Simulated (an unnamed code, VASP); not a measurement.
# Cross-check of PtS2 between VASP and the unnamed code

One calculation is typed for both programs; each brings its own data sets and cutoff. How far apart do they land? The cell is generated by rule, not measured, and may not be a known phase. The cell is taken from a series of runs on this material, whose earlier steps may have relaxed or scaled it; both programs get it as it stands.

Program: the unnamed code. Level of theory: plane waves, with VASP 6.6.1 beside it; zone-centre phonons at PBE. Results are calculated unless marked as measured.

The structure was built from a prototype and need not be the compound's stable phase.

## 1. Starting point

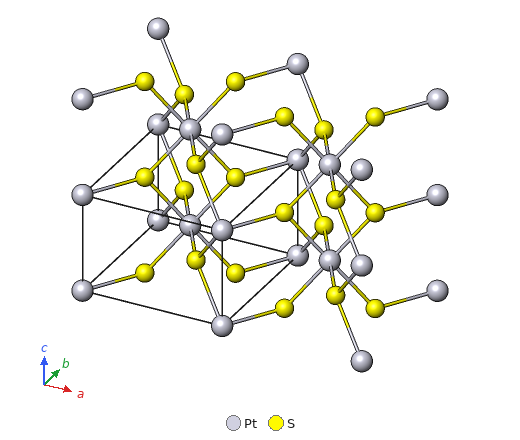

Start, viewed from a free direction; platinum light grey, sulfur yellow. 2×1×2 cells are drawn. Some periodic images of atoms are drawn too.

Coordinates:

```cif
data_structure
_symmetry_space_group_name_H-M 'P 1'
_symmetry_Int_Tables_number 1
_cell_length_a 5.3333
_cell_length_b 5.5444
_cell_length_c 3.7087
_cell_angle_alpha 90.000
_cell_angle_beta 90.000
_cell_angle_gamma 90.000
_cell_volume 109.67
loop_
_atom_site_label
_atom_site_type_symbol
_atom_site_fract_x
_atom_site_fract_y
_atom_site_fract_z
_atom_site_occupancy
Pt1 Pt 0.00000 0.00000 0.00000 1
Pt2 Pt 0.50000 0.50000 0.50000 1
S3 S 0.24384 0.37305 0.00000 1
S4 S 0.75616 0.62695 0.00000 1
S5 S 0.25616 0.87305 0.50000 1
S6 S 0.74384 0.12695 0.50000 1
```

## 2. The unnamed code: zone-centre phonons, PBE

The unnamed code runs on its default PAW (the set named soft_2) files.

Second derivatives magnify differences that forces hide, and they need a tight electronic threshold.

The input, input.yaml:

```yaml
crystal:
  lattice:
    - [5.3333011289, 0.0, 0.0]
    - [0.0, 5.5443771572, 0.0]
    - [0.0, 0.0, 3.7086894444]
  atoms:
    - { symbol: Pt, position: [0.0, 0.0, 0.0] }
    - { symbol: Pt, position: [0.5, 0.5, 0.5] }
    - { symbol: S, position: [0.2438352919, 0.3730517677, 0.0] }
    - { symbol: S, position: [0.7561647081, 0.6269482323, 0.0] }
    - { symbol: S, position: [0.2561647081, 0.8730517677, 0.5] }
    - { symbol: S, position: [0.7438352919, 0.1269482323, 0.5] }
kpoints:
  mp_grid: { grid: [6, 6, 8] }
hamiltonian:
  xc: pbe
scf:
  occupations: { method: methfessel_paxton, width: 0.15 }
output:
  eigenvalues: true
phonons:
  method: dfpt
```

Launch:

```
$ dft run input.yaml --threads 8 --pin off --max-ram 14336MiB --backend cpu --events-out ev --progress --plain --runs-dir out
```

Numbers of over 12 decimals in the logs are rounded to 6 here.

Output:

```text
zone centre: on kpoints.mp_grid the ground state, and the responses unless they are solved on pairs of k-points, stand on 100 of the mesh's 288 k-points, reduced under 2 symmetry operations, with k and −k counted as one. Each operation leaves every solved displacement unchanged or reverses it
Engine: dft, aarch64-unknown-linux-gnu
Pseudopotentials: kind: paw
Pseudopotential: Pt, paw, valence charge 18, recommended cutoff 420 eV (normal), Pt.paw
Pseudopotential: S, paw, valence charge 6, recommended cutoff 420 eV (normal), S.paw
Functional definition: PBE
  parameter kappa = 0.804
  parameter beta = 0.066725
  exchange = pbe_x(kappa = kappa, mu = beta*pi^2/3)
  correlation = pbe_c(beta = beta)
Crystal: 6 atoms, lattice volume = 109.665 Å³
Basis set: ecut = 420 eV, 2147 PW (Γ), exchange–correlation on 72×80×60 points (8 copies of the dense FFT grid, shifted against one another)
Bands: 36, of which v1, the nominal top of the filled ones, is band 30 counted from 1 (29 counted from 0)
Symmetry: 8 space group operations
k-points: 100 of 288 (irreducible under 2 space group operations, time reversal used)
Non-local potential: Pt, projectors of the file, l = 0: 3, l = 1: 2, l = 2: 2, l = 3: 1
Non-local potential: S, projectors of the file, l = 0: 2, l = 1: 2, l = 2: 2
PAW form: soft (Blöchl's): semilocal exchange-correlation on the pseudo side does not see the compensation charge
PAW one-centre angular grid: Pt, 590 points (default); XC on 64 Gauss nodes
PAW one-centre angular grid: S, 110 points (default); XC on 64 Gauss nodes
Initial density: superposition of atomic densities (neutral atoms: chi_scale 0, normalization atom), corrected by the library's trained network
Initial wavefunctions: pseudopotential atomic-orbital guess
Functional: x = pbe(κ = 0.804, μ = 0.219515), c = pbe(β = 0.066725)
SCF iter   1: F=—  HF=-28655.112847 eV  |F-HF|=—  |Δ(HF+E_count)|=         —  Δρ=7.73e-3  dr2=2.54e-2  ethr=1.77e-3  ⟨swp⟩=5.8  Hψ=14149  notcnv=0
preconditioner: auto → LDOS  [metal: Δε(μ)=0.017 eV  Ē_g=8.235 eV  σ=0.150 eV  W_gap=0.10  n_scr=30 (ndim 8)  ℏωp=23.5 eV  f_vac=0.014  D(μ)=2.41/eV (n_scr^D=10)  β→1.0]
SCF iter   2: F=—  HF=-28655.111064 eV  |F-HF|=—  |Δ(HF+E_count)|=   1.78e-3  S|Δr|=    0.00e0  Δρ=3.13e-3  dr2=9.95e-3  ethr=4.23e-5  ⟨swp⟩=2.6  Hψ=6818  notcnv=0
SCF iter   3: F=—  HF=-28655.107301 eV  |F-HF|=—  |Δ(HF+E_count)|=   3.76e-3  S|Δr|=    0.00e0  Δρ=4.50e-4  dr2=1.78e-4  ethr=1.66e-5  ⟨swp⟩=2.0  Hψ=5619  notcnv=0
SCF iter   4: F=—  HF=-28655.107270 eV  |F-HF|=—  |Δ(HF+E_count)|=   3.13e-5  S|Δr|=    0.00e0  Δρ=8.70e-5  dr2=6.68e-6  ethr=2.96e-7  ⟨swp⟩=2.0  Hψ=5709  notcnv=0
SCF iter   5: F=—  HF=-28655.107269 eV  |F-HF|=—  |Δ(HF+E_count)|=   9.23e-7  S|Δr|=    0.00e0  Δρ=1.90e-5  dr2=2.83e-7  ethr=1.11e-8  ⟨swp⟩=2.0  Hψ=5510  notcnv=0
SCF iter   6: F=—  HF=-28655.107272 eV  |F-HF|=—  |Δ(HF+E_count)|=   3.72e-6  S|Δr|=    0.00e0  Δρ=6.10e-6  dr2=3.37e-8  ethr=4.72e-10  ⟨swp⟩=2.0  Hψ=5734  notcnv=0
SCF iter   7: F=—  HF=-28655.107272 eV  |F-HF|=—  |Δ(HF+E_count)|=   3.80e-8  S|Δr|=    0.00e0  Δρ=1.36e-6  dr2=1.09e-9  ethr=5.62e-11  ⟨swp⟩=2.0  Hψ=5686  notcnv=0
SCF iter   8: F=—  HF=-28655.107272 eV  |F-HF|=—  |Δ(HF+E_count)|=   3.30e-9  S|Δr|=    0.00e0  Δρ=2.44e-7  dr2=4.55e-11  ethr=1.82e-12  ⟨swp⟩=2.0  Hψ=5741  notcnv=0
SCF iter   9: F=-28655.107272 eV  HF=-28655.107272 eV  |F-HF|=7.28e-12  |Δ(HF+E_count)|=  9.82e-11  S|Δr|=    0.00e0  Δρ=5.13e-8  dr2=2.61e-12  ethr=1.00e-12  ⟨swp⟩=8.3  Hψ=17536  notcnv=0
SCF 1 converged in 9 iterations: F = -28655.107272 eV  dr2 = 2.61e-12
  greatest PAW one-centre occupation: 1.000 electrons in one spin orbital (limit 2), on the Pt atom at site 1 (counted from 0), in its partial waves of l = 0
DFPT response loops at Γ: preconditioner auto → Kerker (q_TF=auto, 2.467 Å⁻¹) (partly filled bands, converged f_vac=0.015); β = 1.00, the filter's whole step (`scf.mixing.beta` (0.50) is not read by the response loops under this deck's `scf.mixing.preconditioner`; to damp them name `kerker` or `kerker_dos`, under which they read `scf.mixing.beta`, and type it under 1.00, their step now; both keys bind the ground state too); Broyden in place of MSR1
SCF converged after 9 iterations
Stability not checked: this state was not tested for a lower state beside it, because cold or Methfessel-Paxton smearing, or corrected tetrahedra, fill the levels in a way that the test cannot read (fill_not_monotonic; see scf.lower_state_search)
Free energy (F): -28655.107272 eV
Harris-Foulkes:  -28655.107272 eV  (|F-HF|=7.28e-12)
Internal energy: -28655.107921 eV  (E = F + TS)
E sigma→0 (E₀):  -28655.107435 eV
Entropy (-TS):   0.000649 eV (0.108 meV/atom)
Fermi energy:    11.097239 eV
--- Per-component energies (eV) ---
  E_band       = -626.955205
  E_kinetic    = 1695.658824
  E_local      = -5510.727223  (includes V_loc(G=0)·N_el)
  E_nonlocal   = 512.174374
  E_hartree    = 2111.889652
  E_xc         = -909.829845
  E_vxc        = -952.720010  (∫ρ·V_xc dr)
  E_paw        = -21307.690362  (= ΣΔE_a)
  E_vpaw       = -595.120760  (= ΣTr[D̂ρ^β])
  E_aug_tail   = 0.000399  (compensation charges beyond the density's cutoff)
  E_ewald      = -5246.583741
  E_smearing   = 0.000649  (= −TS)
  E_closure    = 0.000000  (closes the sum)
  Σ components = -28655.107272   (vs F -28655.107272, Δ=0.00e0)
--- Band table (eV; the first three rows and the last of 100) ---
  k-point 0: bands = [... 26 lower, 9.3225, 9.4764, 10.7484, 10.8457, 11.0249, 13.3422, 13.4135, 13.6739, ... 2 higher]
  k-point 1: bands = [... 26 lower, 9.1953, 9.6016, 10.8723, 10.9348, 11.0055, 12.7882, 12.9869, 13.3113, ... 2 higher]
  k-point 2: bands = [... 26 lower, 9.2917, 9.4079, 10.6844, 11.1228, 11.1505, 12.3280, 12.3432, 12.4346, ... 2 higher]
  k-point 99: bands = [... 26 lower, 9.7829, 9.7829, 10.3316, 10.3316, 12.1726, 12.1726, 12.1979, 12.1979, ... 2 higher]
--- Phonons (Γ-DFPT): 6 representative perturbations + reference, on 100 of 288 k-points (Σ response iterations 18) ---
  k mesh reduced under 2 symmetry operations, with k and −k counted as one. Each operation leaves every solved displacement unchanged or reverses it
  ASR residual: 5.480e-5 → 0.000e0 eV/Å²; symmetrization residual: 5.250e-6 eV/Å²
  ASR residual per site (eV/Å²): 5.48e-5 5.48e-5 4.75e-5 4.75e-5 4.75e-5 4.75e-5
  Γ frequencies (cm⁻¹): 0.00 0.00 0.00 78.51 105.20 108.85 178.69 199.50 209.48 236.17 264.87 276.23 287.70 298.50 317.96 326.19 338.55 362.30
  non-analytic LO–TO correction: not included (Born effective charges unavailable; polar crystals: no LO–TO splitting at Γ)
```

It took 32 s on 8 threads of Arm Neoverse V2, shared host.

Reading the cycles: dr2 is the Hartree energy of the density residual (eV), the measure of convergence; HF is the Harris–Foulkes estimate of the energy, which meets the free energy F at convergence.

## 3. VASP: zone-centre phonons, PBE

The same cell, functional, mesh and smearing now go to VASP, with its own data sets and cutoff.

Lines of VASP's logs that name or quote its potential files are left out.

The input, INCAR:

```
SYSTEM = PtS2
PREC = Accurate
ENCUT = 500
EDIFF = 1E-08
NELM = 120
ISMEAR = 1
SIGMA = 0.15
LREAL = .FALSE.
ALGO = Normal
GGA = PE
NBANDS = 28
LASPH = .TRUE.
LORBIT = 11
LWAVE = .FALSE.
LCHARG = .FALSE.
ISIF = 2
IBRION = 8
GGA_COMPAT = .FALSE.
KPAR = 2
```

The input, POSCAR:

```
PtS2
1.0
    5.3333011289      0.0000000000      0.0000000000
    0.0000000000      5.5443771572      0.0000000000
    0.0000000000      0.0000000000      3.7086894444
Pt S
2 4
Direct
    0.0000000000      0.0000000000      0.0000000000
    0.5000000000      0.5000000000      0.5000000000
    0.2438352919      0.3730517677      0.0000000000
    0.7561647081      0.6269482323      0.0000000000
    0.2561647081      0.8730517677      0.5000000000
    0.7438352919      0.1269482323      0.5000000000
```

The input, KPOINTS:

```
Automatic mesh
0
Gamma
6 6 8
0 0 0
```

PAW data sets: Pt and S (PBE family, release 64).

Launch:

```
$ mpirun -np 2 vasp_std
```

Output:

```text
[banner, memory and clock lines left out]
running    2 mpi-ranks, on    1 nodes
 distrk:  each k-point on    1 cores,    2 groups
 distr:  one band on    1 cores,    1 groups

 POSCAR found type information on POSCAR PtS
 POSCAR found :  2 types and       6 ions
 LDA part: xc-table for (Slater+PW92), standard interpolation
 POSCAR, INCAR and KPOINTS ok, starting setup
 FFT: planning ... GRIDC
 FFT: planning ... GRID_SOFT
 FFT: planning ... GRID
 WAVECAR not read
 entering main loop
       N       E                     dE             d eps       ncg     rms          rms(c)
DAV:   1     0.248275682132E+03    0.24828E+03   -0.20279E+04  4520   0.137E+03
DAV:   2    -0.166090373471E+02   -0.26488E+03   -0.25765E+03  5524   0.269E+02
DAV:   3    -0.322610289584E+02   -0.15652E+02   -0.15172E+02  5300   0.645E+01
DAV:   4    -0.326132441092E+02   -0.35222E+00   -0.35106E+00  5460   0.106E+01
DAV:   5    -0.326198713437E+02   -0.66272E-02   -0.66256E-02  5268   0.147E+00    0.242E+01
DAV:   6    -0.305762789208E+02    0.20436E+01   -0.24632E+01  4724   0.358E+01    0.218E+01
DAV:   7    -0.295197733080E+02    0.10565E+01   -0.51030E+00  4644   0.173E+01    0.918E+00
DAV:   8    -0.295105272360E+02    0.92461E-02   -0.47666E-01  4860   0.334E+00    0.295E+00
DAV:   9    -0.294945019561E+02    0.16025E-01   -0.57613E-02  4984   0.184E+00    0.772E-01
DAV:  10    -0.294942373976E+02    0.26456E-03   -0.69715E-03  4888   0.463E-01    0.287E-01
DAV:  11    -0.294941996076E+02    0.37790E-04   -0.15443E-03  4936   0.248E-01    0.747E-02
DAV:  12    -0.294941877065E+02    0.11901E-04   -0.26080E-04  4804   0.122E-01    0.341E-02
DAV:  13    -0.294941912101E+02   -0.35036E-05   -0.11534E-05  5072   0.203E-02    0.188E-02
DAV:  14    -0.294941942821E+02   -0.30720E-05   -0.77490E-06  4696   0.170E-02    0.567E-03
DAV:  15    -0.294941937458E+02    0.53637E-06   -0.69927E-07  5376   0.448E-03    0.470E-03
DAV:  16    -0.294941936589E+02    0.86814E-07   -0.41404E-08  4956   0.112E-03    0.196E-03
DAV:  17    -0.294941936543E+02    0.46271E-08   -0.33771E-08  4140   0.101E-03
   1 F= -.29494194E+02 E0= -.29494358E+02  d E =0.493489E-03
 Linear response reoptimize wavefunctions to high precision
DAV:   1    -0.294941936612E+02   -0.69012E-08   -0.33308E-09  2952   0.339E-04
DAV:   2    -0.294941936613E+02   -0.42746E-10   -0.45115E-10  2400   0.119E-04
 Linear response DOF=           6
 Linear response progress:
  Degree of freedom:   1/  6
       N       E                     dE             d eps       ncg     rms          rms(c)
RMM:   1    -0.271744282996E+00   -0.27174E+00   -0.28281E-01  9780   0.284E+00
RMM:   2    -0.261108918955E+00    0.10635E-01   -0.95585E-03  8414   0.508E-01    0.235E-01
RMM:   3    -0.260836154756E+00    0.27276E-03   -0.99263E-04  8842   0.144E-01    0.141E-01
RMM:   4    -0.261039190548E+00   -0.20304E-03   -0.39173E-04  8859   0.860E-02    0.672E-02
RMM:   5    -0.261297237713E+00   -0.25805E-03   -0.77412E-05  8961   0.400E-02    0.214E-02
RMM:   6    -0.261353795516E+00   -0.56558E-04   -0.18690E-05  8751   0.197E-02    0.392E-03
RMM:   7    -0.261354510666E+00   -0.71515E-06    0.58331E-08  9103   0.392E-03    0.214E-03
RMM:   8    -0.261345275268E+00    0.92354E-05   -0.60400E-07  9084   0.161E-03    0.124E-03
RMM:   9    -0.261337611426E+00    0.76638E-05    0.63871E-08  9023   0.763E-04    0.550E-04
RMM:  10    -0.261333778121E+00    0.38333E-05   -0.30849E-08  9026   0.475E-04    0.102E-04
RMM:  11    -0.261333657387E+00    0.12073E-06   -0.11331E-07  9356   0.128E-04    0.543E-05
RMM:  12    -0.261333481228E+00    0.17616E-06    0.68142E-09  9183   0.566E-05    0.255E-05
RMM:  13    -0.261333335873E+00    0.14536E-06   -0.12685E-08  9247   0.332E-05    0.131E-05
RMM:  14    -0.261333415743E+00   -0.79870E-07   -0.20093E-10  9310   0.161E-05    0.315E-06
RMM:  15    -0.261333434042E+00   -0.18299E-07    0.31367E-10  9533   0.730E-06    0.121E-06
RMM:  16    -0.261333435310E+00   -0.12678E-08   -0.27986E-09  7808   0.359E-06    0.609E-07
 first order change of Fermi-energy  -0.24620E-03
 force on displaced ion       1 direction 1 : -11.982   2.407   0.000
 Linear response progress:
  Degree of freedom:   2/  6
       N       E                     dE             d eps       ncg     rms          rms(c)
RMM:   1    -0.270324621617E+00   -0.27032E+00   -0.27608E-01  9757   0.284E+00
RMM:   2    -0.261029053076E+00    0.92956E-02   -0.95169E-03  8426   0.500E-01    0.252E-01
RMM:   3    -0.260747271672E+00    0.28178E-03   -0.12603E-03  8909   0.150E-01    0.151E-01
RMM:   4    -0.260860507028E+00   -0.11324E-03   -0.27109E-04  8889   0.733E-02    0.847E-02
RMM:   5    -0.261178886663E+00   -0.31838E-03   -0.10579E-04  8924   0.489E-02    0.198E-02
RMM:   6    -0.261219935787E+00   -0.41049E-04   -0.11050E-05  8899   0.157E-02    0.563E-03
RMM:   7    -0.261215991561E+00    0.39442E-05   -0.11774E-06  9105   0.497E-03    0.181E-03
RMM:   8    -0.261203070466E+00    0.12921E-04   -0.23086E-07  9115   0.189E-03    0.770E-04
RMM:   9    -0.261197421867E+00    0.56486E-05   -0.15205E-08  9063   0.718E-04    0.334E-04
RMM:  10    -0.261195327709E+00    0.20942E-05   -0.50013E-08  9118   0.342E-04    0.128E-04
RMM:  11    -0.261194794312E+00    0.53340E-06   -0.32182E-07  9182   0.185E-04    0.421E-05
RMM:  12    -0.261194713104E+00    0.81208E-07   -0.13844E-07  9353   0.599E-05    0.255E-05
RMM:  13    -0.261194740030E+00   -0.26926E-07   -0.35395E-08  8937   0.346E-05    0.144E-05
RMM:  14    -0.261194853418E+00   -0.11339E-06   -0.29602E-08  9077   0.248E-05    0.370E-06
RMM:  15    -0.261194877875E+00   -0.24457E-07   -0.89659E-09  9606   0.984E-06    0.180E-06
RMM:  16    -0.261194874586E+00    0.32895E-08   -0.69827E-09  8005   0.483E-06    0.979E-07
 first order change of Fermi-energy  -0.43347E-03
 force on displaced ion       1 direction 2 :   2.410  -8.828   0.000
 Linear response progress:
  Degree of freedom:   3/  6
       N       E                     dE             d eps       ncg     rms          rms(c)
RMM:   1    -0.258527309383E+00   -0.25853E+00   -0.27513E-01  9766   0.280E+00
RMM:   2    -0.248123516875E+00    0.10404E-01   -0.91813E-03  8421   0.476E-01    0.215E-01
RMM:   3    -0.247960951347E+00    0.16257E-03   -0.45278E-04  8667   0.107E-01    0.136E-01
RMM:   4    -0.248395573730E+00   -0.43462E-03   -0.58545E-04  8736   0.110E-01    0.237E-02
RMM:   5    -0.248401452374E+00   -0.58786E-05   -0.46853E-05  8601   0.336E-02    0.116E-02
RMM:   6    -0.248440069991E+00   -0.38618E-04   -0.13509E-06  9054   0.707E-03    0.210E-03
RMM:   7    -0.248433843346E+00    0.62266E-05   -0.26546E-07  9017   0.210E-03    0.128E-03
RMM:   8    -0.248421100951E+00    0.12742E-04    0.19538E-08  9003   0.119E-03    0.584E-04
RMM:   9    -0.248418847498E+00    0.22535E-05   -0.38846E-08  8881   0.671E-04    0.234E-04
RMM:  10    -0.248416700992E+00    0.21465E-05    0.71066E-08  9031   0.470E-04    0.145E-04
RMM:  11    -0.248416338705E+00    0.36229E-06    0.93617E-08  8690   0.253E-04    0.263E-05
RMM:  12    -0.248416408609E+00   -0.69904E-07   -0.23801E-07  9435   0.604E-05    0.960E-06
RMM:  13    -0.248416439021E+00   -0.30412E-07   -0.29445E-09  9090   0.189E-05    0.467E-06
RMM:  14    -0.248416460296E+00   -0.21275E-07   -0.76885E-09  9282   0.119E-05    0.229E-06
RMM:  15    -0.248416464221E+00   -0.39250E-08    0.16149E-09  8473   0.564E-06    0.529E-07
 first order change of Fermi-energy  -0.49757E-04
 force on displaced ion       1 direction 3 :   0.000   0.000 -16.048
 Linear response progress:
  Degree of freedom:   4/  6
       N       E                     dE             d eps       ncg     rms          rms(c)
RMM:   1    -0.116105936799E+00   -0.11611E+00    0.12217E-02 13171   0.170E+00
RMM:   2    -0.112627919317E+00    0.34780E-02   -0.32637E-03  8642   0.276E-01    0.202E-01
RMM:   3    -0.112613962379E+00    0.13957E-04   -0.98293E-04  8885   0.105E-01    0.139E-01
RMM:   4    -0.112578588561E+00    0.35374E-04   -0.14815E-04  8908   0.580E-02    0.717E-02
RMM:   5    -0.112659774074E+00   -0.81186E-04   -0.72507E-05  8898   0.305E-02    0.257E-02
RMM:   6    -0.112682174965E+00   -0.22401E-04   -0.28896E-05  8997   0.112E-02    0.579E-03
RMM:   7    -0.112675972662E+00    0.62023E-05    0.10157E-05  9030   0.399E-03    0.308E-03
RMM:   8    -0.112675631035E+00    0.34163E-06    0.34241E-06  9000   0.240E-03    0.978E-04
RMM:   9    -0.112676389517E+00   -0.75848E-06    0.44776E-07  9215   0.645E-04    0.449E-04
RMM:  10    -0.112676970165E+00   -0.58065E-06   -0.59166E-07  9163   0.356E-04    0.142E-04
RMM:  11    -0.112676942073E+00    0.28092E-07   -0.19915E-07  9414   0.117E-04    0.651E-05
RMM:  12    -0.112676949898E+00   -0.78249E-08    0.23811E-08  9135   0.732E-05    0.140E-05
 first order change of Fermi-energy  -0.19282E+00
 force on displaced ion       3 direction 1 :  -7.938  -3.060   0.000
 Linear response progress:
  Degree of freedom:   5/  6
       N       E                     dE             d eps       ncg     rms          rms(c)
RMM:   1    -0.116919279357E+00   -0.11692E+00    0.10816E-02 13146   0.169E+00
RMM:   2    -0.113551450362E+00    0.33678E-02   -0.30758E-03  8663   0.274E-01    0.186E-01
RMM:   3    -0.113489435049E+00    0.62015E-04   -0.11224E-04  8930   0.903E-02    0.131E-01
RMM:   4    -0.113519737435E+00   -0.30302E-04   -0.13546E-04  8900   0.514E-02    0.671E-02
RMM:   5    -0.113584259205E+00   -0.64522E-04    0.41958E-05  8875   0.305E-02    0.217E-02
RMM:   6    -0.113611517827E+00   -0.27259E-04    0.46423E-06  9000   0.110E-02    0.555E-03
RMM:   7    -0.113615877356E+00   -0.43595E-05   -0.87561E-06  9061   0.366E-03    0.261E-03
RMM:   8    -0.113617033707E+00   -0.11564E-05   -0.51735E-06  8994   0.213E-03    0.900E-04
RMM:   9    -0.113617235041E+00   -0.20133E-06   -0.10839E-06  9148   0.629E-04    0.435E-04
RMM:  10    -0.113617520076E+00   -0.28504E-06    0.24011E-07  9093   0.368E-04    0.127E-04
RMM:  11    -0.113617641321E+00   -0.12125E-06   -0.12706E-07  9378   0.125E-04    0.583E-05
RMM:  12    -0.113617671582E+00   -0.30260E-07   -0.15531E-07  8837   0.724E-05    0.155E-05
RMM:  13    -0.113617698926E+00   -0.27344E-07   -0.10448E-07  9479   0.280E-05    0.863E-06
RMM:  14    -0.113617734332E+00   -0.35407E-07   -0.50484E-08  9108   0.146E-05    0.335E-06
RMM:  15    -0.113617735079E+00   -0.74698E-09   -0.48316E-08  9343   0.729E-06    0.129E-06
 first order change of Fermi-energy   0.24727E+00
 force on displaced ion       3 direction 2 :  -3.079  -7.968   0.000
 Linear response progress:
  Degree of freedom:   6/  6
       N       E                     dE             d eps       ncg     rms          rms(c)
RMM:   1    -0.104355606292E+00   -0.10436E+00    0.19888E-02 19140   0.171E+00
RMM:   2    -0.101401753408E+00    0.29539E-02   -0.29731E-03 12703   0.266E-01    0.154E-01
RMM:   3    -0.101445544225E+00   -0.43791E-04   -0.10272E-04 13222   0.491E-02    0.866E-02
RMM:   4    -0.101563406167E+00   -0.11786E-03   -0.41260E-05 13203   0.296E-02    0.887E-03
RMM:   5    -0.101540673959E+00    0.22732E-04   -0.17438E-06 13484   0.673E-03    0.325E-03
RMM:   6    -0.101532305470E+00    0.83685E-05   -0.10968E-07 13609   0.218E-03    0.119E-03
RMM:   7    -0.101535183445E+00   -0.28780E-05    0.22172E-07 13300   0.797E-04    0.617E-04
RMM:   8    -0.101536658291E+00   -0.14748E-05   -0.17172E-07 13312   0.459E-04    0.173E-04
RMM:   9    -0.101536275191E+00    0.38310E-06   -0.21907E-08 13716   0.112E-04    0.770E-05
RMM:  10    -0.101536085676E+00    0.18952E-06   -0.41406E-08 13453   0.621E-05    0.313E-05
RMM:  11    -0.101536078203E+00    0.74723E-08   -0.59368E-08 13575   0.369E-05    0.741E-06
 first order change of Fermi-energy   0.12235E-03
 force on displaced ion       3 direction 3 :   0.002  -0.006  -9.632
 Linear response finished
```

(Part 1 of 2 ends here.)

[Lines on the potential files, build, host, timing and source positions are cut from VASP's logs without a mark.]

[Logs are printed without paths, hosts, clocks, repeated set-up lines and the standing remarks that a program may print on its own settings, such as how far it seeks lower states.]

[Hosts, paths, dates, database ids (printed as entryN), source tags and the programs' standing remarks are cut or masked in the printed files.]
